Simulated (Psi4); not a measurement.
## Geometry relaxation, with input and output: B₂O₂

System: B₂O₂ (diboron dioxide).
Method: PBE0/STO-3G, RKS (Psi4 1.11).

The geometry comes from this level: PBE0-D4/def2-TZVP.

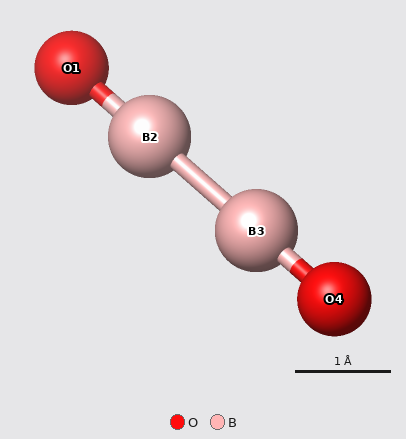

The input geometry (ball-and-stick view, seen at an oblique angle; atoms are numbered from 1 in the order of the input). Bond lengths as drawn: B–B 1.64 Å and B–O 1.20 Å.

Input file (b2o2_ase.py)
```python
import numpy as np
from ase.calculators.psi4 import Psi4
from ase.io import read
from ase.optimize import LBFGS

atoms = read('b2o2.xyz')
calc = Psi4(atoms=atoms, method='pbe0', basis='STO-3G', memory='1600MB', num_threads=1, charge=0, multiplicity=1, label='calc')
atoms.calc = calc

opt = LBFGS(atoms)
done = opt.run(fmax=0.05, steps=60)
print('converged:', done)
for s, p in zip(atoms.symbols, atoms.positions):
    print(f'{s:2s} {p[0]:12.6f} {p[1]:12.6f} {p[2]:12.6f}')
```

File b2o2.xyz
```
4
B2O2
O     -0.743090     0.459760     1.817650
B     -0.302300     0.187070     0.739120
B      0.302150    -0.186920    -0.739220
O      0.743230    -0.459920    -1.817550
```

Machine: 1 thread of Intel Xeon (Granite Rapids), 12 GiB of memory available, shared host.

Command:
```bash
python b2o2_ase.py
```

What the program printed
```
gradient() will perform analytic gradient computation.

   => Loading Basis Set <=

    Name: STO-3G
    Role: ORBITAL
    Keyword: BASIS

         ---------------------------------------------------------
                                   SCF
                              RKS Reference
                        1 Threads,   1525 MiB Core
         ---------------------------------------------------------

  ==> Geometry <==

    Molecular point group: c1
    Full point group: C1

    Geometry (in Angstrom), charge = 0, multiplicity = 1:

       Center              X                  Y                   Z               Mass
    ------------   -----------------  -----------------  -----------------  -----------------
         O           -0.740720557571     0.458306548594     1.811781468520    15.994914619570
         B           -0.294477232918     0.182239076517     0.720007066500    11.009305360000
         B            0.294344908999    -0.182095204912    -0.720115353079    11.009305360000
         O            0.740811636171    -0.458405575471    -1.811706934830    15.994914619570

  Running in c1 symmetry.

  Rotational constants: A = 36505433.07449  B =      0.11761  C =      0.11761 [cm^-1]
  Rotational constants: A = 1094405351175.47400  B =   3525.87793  C =   3525.87792 [MHz]
  Nuclear repulsion =   66.721070932044427

  Charge       = 0
  Multiplicity = 1
  Electrons    = 26
  Nalpha       = 13
  Nbeta        = 13

  ==> Algorithm <==

  SCF Algorithm Type is DF.
  DIIS enabled.
  MOM disabled.
  Fractional occupation disabled.
  Guess Type is SAD.
  Energy threshold   = 1.00e-08
  Density threshold  = 1.00e-08
  Integral threshold = 1.00e-12

  ==> Primary Basis <==

  Basis Set: STO-3G
    Blend: STO-3G
    Number of shells: 12
    Number of basis functions: 20
    Number of Cartesian functions: 20
    Spherical Harmonics?: true
    Max angular momentum: 1

  ==> DFT Potential <==

   => LibXC <=

    Version 7.1.2

   => Composite Functional: PBE0 <=

    PBE0 Hyb-GGA Exchange-Correlation Functional

    Deriv               =              1
    GGA                 =           TRUE
    Meta                =          FALSE

    Exchange Hybrid     =           TRUE
    MP2 Hybrid          =          FALSE

   => Exchange Functionals <=

    0.7500   Perdew, Burke & Ernzerhof

   => Exact (HF) Exchange <=

    0.2500               HF

   => Correlation Functionals <=

    1.0000   Perdew, Burke & Ernzerhof

   => LibXC Density Thresholds  <==

    XC_HYB_GGA_XC_PBEH:  1.00E-15

   => Molecular Quadrature <=

    Radial Scheme          =       TREUTLER
    Pruning Scheme         =           NONE
    Nuclear Scheme         =       TREUTLER

    Blocking Scheme        =         OCTREE
    BS radius alpha        =              1
    Pruning alpha          =              1
    Radial Points          =             75
    Spherical Points       =            302
    Total Points           =          83398
    Total Blocks           =            698
    Max Points             =            256
    Max Functions          =             19
    Weights Tolerance      =       1.00E-15

   => Loading Basis Set <=

    Name: (STO-3G AUX)
    Role: JKFIT
    Keyword: DF_BASIS_SCF

  ==> Integral Setup <==

  DFHelper Memory: AOs need 0.002 GiB; user supplied 1.075 GiB.
  SCF_SUBTYPE=INCORE selected. In-core MEM_DF algorithm will be used.
  Using in-core AOs.

  ==> MemDFJK: Density-Fitted J/K Matrices <==

    J tasked:                   Yes
    K tasked:                   Yes
    wK tasked:                   No
    Memory [MiB]:              1100
    Algorithm:                 Core
    Schwarz Cutoff:           1E-12
    Mask sparsity (%):       1.5000
    Fitting Condition:        1E-10

   => Auxiliary Basis Set <=

  Basis Set: (STO-3G AUX)
    Blend: DEF2-UNIVERSAL-JKFIT
    Number of shells: 100
    Number of basis functions: 304
    Number of Cartesian functions: 364
    Spherical Harmonics?: true
    Max angular momentum: 4

  Cached 100.0% of DFT collocation blocks in 0.042 [GiB].

  Minimum eigenvalue in the overlap matrix is 1.8067786625E-01.
  Reciprocal condition number of the overlap matrix is 9.5470684457E-02.
    Using symmetric orthogonalization.

  ==> Pre-Iterations <==

  SCF Guess: Superposition of Atomic Densities via on-the-fly atomic UHF (no occupation information).

   -------------------------
    Irrep   Nso     Nmo
   -------------------------
     A         20      20
   -------------------------
    Total      20      20
   -------------------------

  ==> Iterations <==

                           Total Energy        Delta E     RMS |[F,P]|

   @DF-RKS iter SAD:  -195.79153803103506   -1.95792e+02   0.00000e+00
   @DF-RKS iter   1:  -197.22242055618290   -1.43088e+00   2.17221e-02 ADIIS/DIIS
   @DF-RKS iter   2:  -196.45540355936129    7.67017e-01   6.69005e-02 ADIIS/DIIS
   @DF-RKS iter   3:  -197.29972271757154   -8.44319e-01   1.41806e-02 ADIIS/DIIS
   @DF-RKS iter   4:  -197.34091468187236   -4.11920e-02   2.33773e-04 ADIIS/DIIS
   @DF-RKS iter   5:  -197.34092577736203   -1.10955e-05   4.51531e-06 DIIS
   @DF-RKS iter   6:  -197.34092576292002    1.44420e-08   9.30253e-06 DIIS
   @DF-RKS iter   7:  -197.34092578309492   -2.01749e-08   1.13744e-06 DIIS
   @DF-RKS iter   8:  -197.34092578336259   -2.67676e-10   6.78356e-08 DIIS
   @DF-RKS iter   9:  -197.34092578336345   -8.52651e-13   7.27951e-09 DIIS
  Energy and wave function converged.

  ==> Post-Iterations <==

   Electrons on quadrature grid:
      Ntotal   =   25.9999962042 ; deviation = -3.796e-06

    Orbital Energies [Eh]
    ---------------------

    Doubly Occupied:

       1A    -19.021295     2A    -19.021199     3A     -6.599127
       4A     -6.598932     5A     -0.984859     6A     -0.984128
       7A     -0.451130     8A     -0.348523     9A     -0.327184
      10A     -0.323924    11A     -0.323924    12A     -0.290633
      13A     -0.290633

    Virtual:

      14A      0.062977    15A      0.062977    16A      0.270537
      17A      0.270537    18A      0.281086    19A      0.657164
      20A      1.058231

    Final Occupation by Irrep:
              A
    DOCC [    13 ]
    NA   [    13 ]
    NB   [    13 ]

  @DF-RKS Final Energy:  -197.34092578336345

   => Energetics <=

    Nuclear Repulsion Energy =             66.7210709320444266
    One-Electron Energy =                -403.3533749083507018
    Two-Electron Energy =                 158.3891096895048065
    DFT Exchange-Correlation Energy =     -19.0977314965619804
    Empirical Dispersion Energy =           0.0000000000000000
    VV10 Nonlocal Energy =                  0.0000000000000000
    Total Energy =                       -197.3409257833634456

Computation Completed

Properties will be evaluated at   0.000000,   0.000000,   0.000000 [a0]

Properties computed using the SCF density matrix

 Multipole Moments:

 ------------------------------------------------------------------------------------
     Multipole            Electronic (a.u.)      Nuclear  (a.u.)        Total (a.u.)
 ------------------------------------------------------------------------------------

 L = 1.  Multiply by 2.5417464519 to convert [e a0] to [Debye]
 Dipole X            :         -0.0002305            0.0001266           -0.0001039
 Dipole Y            :          0.0002493           -0.0001377            0.0001117
 Dipole Z            :         -0.0001796            0.0001036           -0.0000760
 Magnitude           :                                                    0.0001704

 ------------------------------------------------------------------------------------

	total time  =          1 seconds =       0.02 minutes

         ------------------------------------------------------------
                                   SCF GRAD
         ------------------------------------------------------------

  ==> Geometry <==

    Molecular point group: c1
    Full point group: C1

    Geometry (in Angstrom), charge = 0, multiplicity = 1:

       Center              X                  Y                   Z               Mass
    ------------   -----------------  -----------------  -----------------  -----------------
         O           -0.740720557571     0.458306548594     1.811781468520    15.994914619570
         B           -0.294477232918     0.182239076517     0.720007066500    11.009305360000
         B            0.294344908999    -0.182095204912    -0.720115353079    11.009305360000
         O            0.740811636171    -0.458405575471    -1.811706934830    15.994914619570

  Nuclear repulsion =   66.721070932044412

  ==> Basis Set <==

  Basis Set: STO-3G
    Blend: STO-3G
    Number of shells: 12
    Number of basis functions: 20
    Number of Cartesian functions: 20
    Spherical Harmonics?: true
    Max angular momentum: 1

  ==> DFJKGrad: Density-Fitted SCF Gradients <==

    Gradient:                    1
    J tasked:                  Yes
    K tasked:                  Yes
    wK tasked:                  No
    Integrals threads:           1
    Memory [MiB]:             1144
    Schwarz Cutoff:          1E-12
    Fitting Condition:       1E-10

   => Auxiliary Basis Set <=

  Basis Set: (STO-3G AUX)
    Blend: DEF2-UNIVERSAL-JKFIT
    Number of shells: 100
    Number of basis functions: 304
    Number of Cartesian functions: 364
    Spherical Harmonics?: true
    Max angular momentum: 4

  ==> DFT Potential <==

   => LibXC <=

    Version 7.1.2

   => Composite Functional: PBE0 <=

    PBE0 Hyb-GGA Exchange-Correlation Functional

    Deriv               =              1
    GGA                 =           TRUE
    Meta                =          FALSE

    Exchange Hybrid     =           TRUE
    MP2 Hybrid          =          FALSE

   => Exchange Functionals <=

    0.7500   Perdew, Burke & Ernzerhof

   => Exact (HF) Exchange <=

    0.2500               HF

   => Correlation Functionals <=

    1.0000   Perdew, Burke & Ernzerhof

   => LibXC Density Thresholds  <==

    XC_HYB_GGA_XC_PBEH:  1.00E-15

   => Molecular Quadrature <=

    Radial Scheme          =       TREUTLER
    Pruning Scheme         =           NONE
    Nuclear Scheme         =       TREUTLER

    Blocking Scheme        =         OCTREE
    BS radius alpha        =              1
    Pruning alpha          =              1
    Radial Points          =             75
    Spherical Points       =            302
    Total Points           =          83398
    Total Blocks           =            698
    Max Points             =            256
    Max Functions          =             19
    Weights Tolerance      =       1.00E-15

  -Total Gradient:
     Atom            X                  Y                   Z
    ------   -----------------  -----------------  -----------------
       1        0.000098693082    -0.000062027452    -0.000233133960
       2       -0.000130553774     0.000081450227     0.000310680191
       3        0.000145306280    -0.000088157383    -0.000363634137
       4       -0.000113621011     0.000068920226     0.000285979977

	total time  =          0 seconds =       0.00 minutes
```

Standard output
```
Step     Time          Energy          fmax
LBFGS:    0 09:04:57    -5369.873587        2.651307
LBFGS:    1 09:04:58    -5369.710302        4.998668
LBFGS:    2 09:04:59    -5369.916261        0.406927
LBFGS:    3 09:05:00    -5369.918609        0.162624
LBFGS:    4 09:05:01    -5369.919973        0.120230
LBFGS:    5 09:05:02    -5369.920110        0.020640
converged: True
O     -0.740713     0.458293     1.811790
B     -0.294469     0.182225     0.720016
B      0.294353    -0.182109    -0.720107
O      0.740820    -0.458420    -1.811698
```

Trajectory as extended XYZ (Å, eV, eV/Å), 6 frames, from step=0 to step=5
```
4
Properties=species:S:1:pos:R:3:forces:R:3 step=0 energy=-5369.87363
O    -0.7431    0.4598    1.8176   -0.5845   0.3616   1.4295
B    -0.3023    0.1871    0.7391    0.9769  -0.6043  -2.3892
B     0.3021   -0.1869   -0.7392   -0.9770   0.6044   2.3895
O     0.7432   -0.4599   -1.8175    0.5846  -0.3617  -1.4297
4
Properties=species:S:1:pos:R:3:forces:R:3 step=1 energy=-5369.71035
O    -0.7514    0.4649    1.8381    1.4964  -0.9257  -3.6619
B    -0.2883    0.1784    0.7050   -1.8411   1.1390   4.5050
B     0.2882   -0.1783   -0.7051    1.8426  -1.1405  -4.5046
O     0.7516   -0.4651   -1.8380   -1.4979   0.9272   3.6615
4
Properties=species:S:1:pos:R:3:forces:R:3 step=2 energy=-5369.91630
O    -0.7445    0.4607    1.8212    0.1497  -0.0925  -0.3667
B    -0.2968    0.1837    0.7257   -0.0245   0.0152   0.0606
B     0.2967   -0.1835   -0.7258    0.0250  -0.0156  -0.0604
O     0.7447   -0.4608   -1.8211   -0.1502   0.0930   0.3666
4
Properties=species:S:1:pos:R:3:forces:R:3 step=3 energy=-5369.91865
O    -0.7430    0.4597    1.8173    0.0394  -0.0244  -0.0970
B    -0.2963    0.1834    0.7245    0.0600  -0.0371  -0.1462
B     0.2962   -0.1832   -0.7246   -0.0598   0.0368   0.1467
O     0.7431   -0.4598   -1.8172   -0.0397   0.0246   0.0965
4
Properties=species:S:1:pos:R:3:forces:R:3 step=4 energy=-5369.92002
O    -0.7411    0.4585    1.8128   -0.0148   0.0092   0.0358
B    -0.2950    0.1825    0.7213    0.0445  -0.0275  -0.1083
B     0.2949   -0.1824   -0.7214   -0.0438   0.0270   0.1076
O     0.7413   -0.4587   -1.8127    0.0142  -0.0087  -0.0351
4
Properties=species:S:1:pos:R:3:forces:R:3 step=5 energy=-5369.92015
O    -0.7407    0.4583    1.8118   -0.0051   0.0032   0.0120
B    -0.2945    0.1822    0.7200    0.0067  -0.0042  -0.0160
B     0.2944   -0.1821   -0.7201   -0.0075   0.0045   0.0187
O     0.7408   -0.4584   -1.8117    0.0058  -0.0035  -0.0147
```

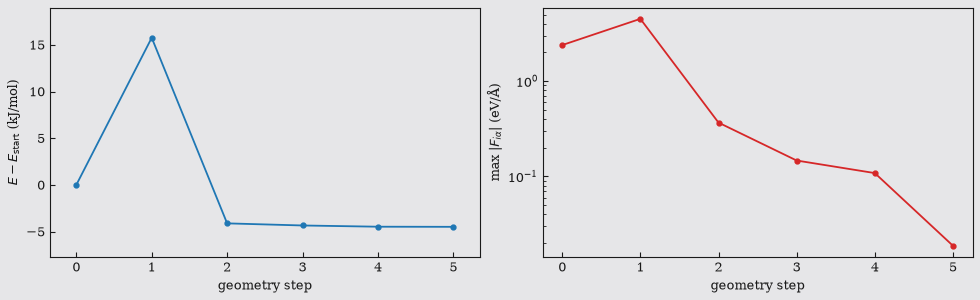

Progress of the relaxation, step by step (steps are counted from 0).

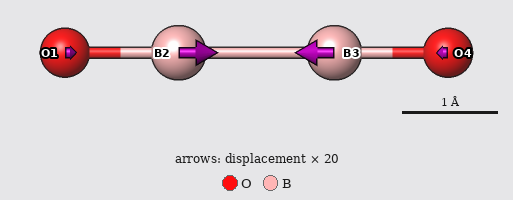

The starting structure with the displacements as pink arrows, magnified 20 times (ball-and-stick view, seen on its broad side). The two geometries are laid on each other by the best rigid fit. The largest moves after the best rigid fit, 0.021 Å, are those of B2 and B3. By element the largest moves are B 0.021 Å, O 0.007 Å. Distances before and after: B2–B3 1.640 → 1.598 Å, B3–O4 1.197 → 1.211 Å. The energy falls by 4.49 kJ/mol in 5 geometry steps. Largest force component: 2.4 eV/Å at the start, 0.019 eV/Å at the end. (Atoms are counted from 1 in the order of the input.)

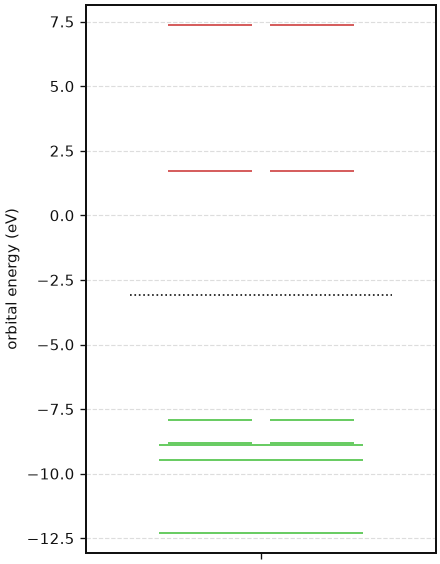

Orbital energies near the frontier; the dotted line parts filled from empty levels, and levels within 0.02 eV of each other stand side by side. Highest filled −7.91 eV, lowest empty 1.71 eV, 9.62 eV apart.

Results in brief

- outcome: converged
- total energy: −197.340926 hartree
- basis functions: 20
- HOMO: −7.91 eV
- LUMO: 1.71 eV
- dipole moment: 0.00 D
- wall time: 7.2 s
- peak memory: 0.31 GiB
